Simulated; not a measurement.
# Run report: CH6FNSSi, geometry relaxation (part 2 of 2)

Continued. System: CH6FNSSi, SMILES N[SiH2]C(F)S. Method: RKS PBE-D4/def2-SVP. The geometry: force-field start.

Geometry of the input (Å):
```
N  0.2710  1.4508  0.6883
Si -0.8006  0.2387  0.1122
C  0.0543  -1.2871  -0.4719
F  0.8930  -1.7809  0.5740
S  1.2154  -0.9128  -1.8426
H  0.7166  1.1858  1.5039
H  -0.3291  2.2756  0.9899
H  -1.5948  0.8662  -0.9546
H  -1.6856  -0.0239  1.3026
H  -0.6120  -2.0632  -0.7531
H  1.9372  -0.0062  -1.1283
```

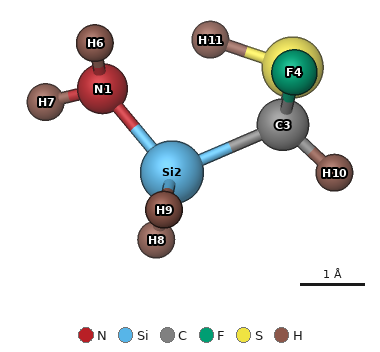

Fig. 1: The geometry at step 10 of the log (ball-and-stick view, seen at a tilt; atoms are numbered from 1 in the order of the input).

Trajectory as extended XYZ, continued
```
11
Properties=species:S:1:pos:R:3:forces:R:3 step=4 energy=-24030.43143 accepted=F
N     0.2201    1.4856    0.7247    0.6584  -0.7772   0.1063
Si   -0.8539    0.2002    0.1574   -0.3668   0.8373   0.3330
C     0.1144   -1.3630   -0.4418   -0.2135   0.4993  -0.0796
F     0.6394   -1.9352    0.7133    0.3063  -0.2608   0.3635
S     1.3611   -0.9088   -1.6630    0.1682  -0.0560  -0.1904
H     0.8816    1.1841    1.4561   -0.1474   0.1720  -0.1263
H     0.0887    2.5042    0.7922   -0.2923  -0.4852  -0.3298
H    -1.6815    0.8276   -0.9181   -0.0767  -0.0844  -0.1822
H    -1.7627   -0.2435    1.2764   -0.0178  -0.2153  -0.0584
H    -0.5062   -2.1274   -0.9564   -0.2250   0.0521   0.0920
H     1.5643    0.3192   -1.1204    0.2067   0.3180   0.0718
11
Properties=species:S:1:pos:R:3:forces:R:3 step=5 energy=-24030.59861
N     0.3286    1.3923    0.6649   -0.0762   0.1167   0.1321
Si   -0.8895    0.2223    0.1763    0.0611   0.0794  -0.0069
C     0.1047   -1.3019   -0.4170    0.0400  -0.0343  -0.0509
F     0.7134   -1.8629    0.7237   -0.0200   0.0183  -0.0176
S     1.3061   -0.8632   -1.7075   -0.0061   0.0935   0.1128
H     0.8460    1.1463    1.5172    0.0335  -0.0203  -0.0491
H     0.0387    2.3763    0.7436    0.0321  -0.1722  -0.1040
H    -1.6839    0.8251   -0.9460   -0.0123   0.0061   0.0172
H    -1.8206   -0.2424    1.2712    0.0010  -0.0006  -0.0127
H    -0.5459   -2.0788   -0.8783    0.0217  -0.0048   0.0001
H     1.6679    0.3299   -1.1277   -0.0748  -0.0819  -0.0211
11
Properties=species:S:1:pos:R:3:forces:R:3 step=6 energy=-24030.60714
N     0.3346    1.3740    0.6547   -0.0165   0.0405   0.0992
Si   -0.8944    0.2159    0.1754   -0.0025  -0.0143  -0.0177
C     0.1002   -1.3118   -0.4150   -0.0189   0.0542  -0.0849
F     0.6947   -1.8723    0.7305    0.0129  -0.0358   0.0501
S     1.3164   -0.8268   -1.6693    0.0303  -0.0068  -0.0181
H     0.8735    1.1339    1.4944    0.0058   0.0032  -0.0357
H     0.0877    2.3685    0.6895   -0.0061  -0.0780  -0.0564
H    -1.6946    0.8256   -0.9384    0.0015   0.0158   0.0063
H    -1.8231   -0.2489    1.2699   -0.0004   0.0204   0.0244
H    -0.5312   -2.0920   -0.8972    0.0147   0.0113   0.0214
H     1.6015    0.3770   -1.0741   -0.0209  -0.0105   0.0115
11
Properties=species:S:1:pos:R:3:forces:R:3 step=7 energy=-24030.60935
N     0.3312    1.3639    0.6564    0.0133   0.0375   0.0511
Si   -0.8982    0.2082    0.1800    0.0129   0.0039  -0.0175
C     0.1020   -1.3133   -0.4208   -0.0594  -0.0163  -0.0726
F     0.6828   -1.8855    0.7274    0.0234  -0.0199   0.0461
S     1.3327   -0.8165   -1.6560   -0.0191   0.0227   0.0253
H     0.8799    1.1387    1.4929   -0.0103   0.0225  -0.0236
H     0.1063    2.3628    0.6462   -0.0013  -0.0473  -0.0162
H    -1.7005    0.8291   -0.9260   -0.0007   0.0058  -0.0023
H    -1.8226   -0.2455    1.2831    0.0129  -0.0119   0.0016
H    -0.5237   -2.0904   -0.9138    0.0035   0.0006   0.0122
H     1.5755    0.3915   -1.0490    0.0250   0.0025  -0.0040
11
Properties=species:S:1:pos:R:3:forces:R:3 step=8 energy=-24030.61060
N     0.3373    1.3665    0.6555   -0.0310   0.0021   0.0024
Si   -0.8899    0.2046    0.1865   -0.0040  -0.0303  -0.0382
C     0.0975   -1.3199   -0.4337   -0.0367   0.0375  -0.0035
F     0.6740   -1.9060    0.7102    0.0094  -0.0394   0.0496
S     1.3376   -0.8130   -1.6532   -0.0217   0.0043  -0.0148
H     0.8557    1.1770    1.5173    0.0444  -0.0111   0.0392
H     0.1099    2.3621    0.6031   -0.0092   0.0173  -0.0269
H    -1.7056    0.8304   -0.9064    0.0013   0.0071  -0.0157
H    -1.8009   -0.2528    1.2979    0.0141  -0.0090   0.0148
H    -0.5331   -2.0881   -0.9335    0.0031   0.0014  -0.0069
H     1.5831    0.3823   -1.0233    0.0303   0.0202  -0.0001
11
Properties=species:S:1:pos:R:3:forces:R:3 step=9 energy=-24030.61038 accepted=F
N     0.3352    1.3688    0.6544    0.0750   0.1708   0.2152
Si   -0.8863    0.1967    0.1953    0.0215  -0.0397  -0.0084
C     0.0894   -1.3276   -0.4483   -0.0016   0.0746   0.0771
F     0.6505   -1.9427    0.6908   -0.0073  -0.0206  -0.0089
S     1.3443   -0.7993   -1.6424   -0.0035  -0.0265  -0.0341
H     0.8378    1.2248    1.5426   -0.1306   0.0468  -0.2353
H     0.1192    2.3662    0.5305    0.0565  -0.2116   0.0307
H    -1.7153    0.8301   -0.8836   -0.0108  -0.0126  -0.0084
H    -1.7658   -0.2704    1.3275   -0.0048   0.0067  -0.0043
H    -0.5438   -2.0804   -0.9673    0.0073   0.0079  -0.0258
H     1.6003    0.3769   -0.9790   -0.0016   0.0041   0.0022
11
Properties=species:S:1:pos:R:3:forces:R:3 step=10 energy=-24030.61208
N     0.3320    1.3692    0.6597   -0.0201   0.0025  -0.0162
Si   -0.8882    0.1999    0.1917   -0.0023   0.0037   0.0090
C     0.0937   -1.3216   -0.4382   -0.0172  -0.0070  -0.0032
F     0.6611   -1.9286    0.7005    0.0008  -0.0159   0.0105
S     1.3396   -0.8060   -1.6480   -0.0029   0.0041  -0.0079
H     0.8512    1.2029    1.5261    0.0113  -0.0046   0.0209
H     0.1152    2.3642    0.5669    0.0002   0.0068  -0.0107
H    -1.7123    0.8243   -0.8966    0.0069   0.0024  -0.0059
H    -1.7852   -0.2613    1.3128    0.0048  -0.0080   0.0026
H    -0.5392   -2.0791   -0.9524    0.0100   0.0130   0.0034
H     1.5974    0.3792   -1.0021    0.0084   0.0029  -0.0024
11
Properties=species:S:1:pos:R:3:forces:R:3 step=11 energy=-24030.61207 accepted=F
N     0.3290    1.3760    0.6668    0.0011   0.1620   0.0579
Si   -0.8800    0.1912    0.2090    0.0053   0.0211  -0.0008
C     0.0874   -1.3266   -0.4497    0.0116  -0.0756   0.0297
F     0.6388   -1.9783    0.6749   -0.0212   0.0287  -0.0608
S     1.3443   -0.7968   -1.6412    0.0097   0.0268   0.0164
H     0.8232    1.2667    1.5600   -0.0719   0.0196  -0.1134
H     0.1290    2.3673    0.4871    0.0516  -0.1907   0.0525
H    -1.7144    0.8131   -0.8736   -0.0059  -0.0058   0.0085
H    -1.7541   -0.2809    1.3434    0.0067   0.0121  -0.0051
H    -0.5541   -2.0593   -0.9905    0.0177   0.0268   0.0261
H     1.6163    0.3707   -0.9660   -0.0048  -0.0250  -0.0112
11
Properties=species:S:1:pos:R:3:forces:R:3 step=12 energy=-24030.61277
N     0.3297    1.3743    0.6622   -0.0049   0.0065   0.0117
Si   -0.8840    0.1961    0.2000    0.0109   0.0114   0.0074
C     0.0908   -1.3242   -0.4438   -0.0004  -0.0257   0.0176
F     0.6505   -1.9555    0.6864   -0.0096   0.0085  -0.0220
S     1.3413   -0.8021   -1.6459    0.0048   0.0089   0.0028
H     0.8350    1.2354    1.5422   -0.0101   0.0025  -0.0126
H     0.1184    2.3664    0.5303    0.0082  -0.0097  -0.0020
H    -1.7137    0.8182   -0.8856   -0.0020  -0.0039   0.0016
H    -1.7673   -0.2696    1.3299   -0.0004  -0.0012  -0.0034
H    -0.5480   -2.0678   -0.9709    0.0080   0.0106   0.0038
H     1.6127    0.3720   -0.9843   -0.0045  -0.0080  -0.0047
11
Properties=species:S:1:pos:R:3:forces:R:3 step=13 energy=-24030.61284
N     0.3302    1.3772    0.6659   -0.0041   0.0708   0.0284
Si   -0.8783    0.1925    0.2070   -0.0069   0.0036   0.0131
C     0.0885   -1.3277   -0.4492    0.0137  -0.0354   0.0310
F     0.6401   -1.9807    0.6732   -0.0181   0.0255  -0.0453
S     1.3452   -0.7974   -1.6413    0.0062   0.0109   0.0020
H     0.8177    1.2660    1.5609   -0.0357   0.0097  -0.0614
H     0.1299    2.3667    0.4911    0.0271  -0.0847   0.0232
H    -1.7188    0.8101   -0.8730    0.0067  -0.0006  -0.0008
H    -1.7520   -0.2756    1.3431    0.0063   0.0032  -0.0001
H    -0.5545   -2.0583   -0.9894    0.0072   0.0104   0.0102
H     1.6174    0.3701   -0.9679   -0.0023  -0.0134  -0.0002
11
Properties=species:S:1:pos:R:3:forces:R:3 step=14 energy=-24030.61300
N     0.3288    1.3768    0.6640   -0.0049   0.0407   0.0218
Si   -0.8808    0.1925    0.2076    0.0109   0.0091  -0.0059
C     0.0881   -1.3263   -0.4490    0.0084  -0.0291   0.0272
F     0.6420   -1.9773    0.6726   -0.0110   0.0143  -0.0294
S     1.3430   -0.7950   -1.6427    0.0058   0.0031   0.0038
H     0.8191    1.2624    1.5562   -0.0183   0.0070  -0.0288
H     0.1294    2.3663    0.4936    0.0155  -0.0483   0.0116
H    -1.7178    0.8095   -0.8754   -0.0049  -0.0019   0.0057
H    -1.7530   -0.2753    1.3449    0.0013   0.0040  -0.0031
H    -0.5544   -2.0582   -0.9877    0.0037   0.0061   0.0017
H     1.6210    0.3676   -0.9638   -0.0066  -0.0049  -0.0047
11
Properties=species:S:1:pos:R:3:forces:R:3 step=15 energy=-24030.61315
N     0.3279    1.3776    0.6658    0.0002   0.0034   0.0056
Si   -0.8793    0.1920    0.2082    0.0017   0.0035   0.0000
C     0.0889   -1.3280   -0.4483   -0.0079   0.0015  -0.0041
F     0.6410   -1.9832    0.6691    0.0047  -0.0018   0.0027
S     1.3438   -0.7940   -1.6415    0.0042   0.0001  -0.0002
H     0.8140    1.2675    1.5599   -0.0020  -0.0005  -0.0030
H     0.1352    2.3656    0.4872   -0.0003  -0.0010  -0.0016
H    -1.7191    0.8064   -0.8739   -0.0003   0.0001   0.0003
H    -1.7506   -0.2740    1.3466    0.0013  -0.0006   0.0007
H    -0.5553   -2.0557   -0.9902   -0.0013  -0.0035  -0.0013
H     1.6189    0.3689   -0.9624   -0.0004  -0.0012   0.0009
```

Summary

| quantity | value |
| --- | --- |
| outcome | converged |
| total energy | −24030.6132 eV |
| mean-field energy | −24030.3499 eV |
| dispersion energy | −0.2632 eV |
| SCF solution under orbital rotations | stable |
| largest force (length of the vector) at the end | 0.009 eV/Å |
| dipole moment | 2.75 D |
| hardware | 4 threads of Intel Xeon, 15 GiB of memory available, shared host |
| wall time | 11 s (CPU time 36 s) |
| peak memory | 0.2 GiB |
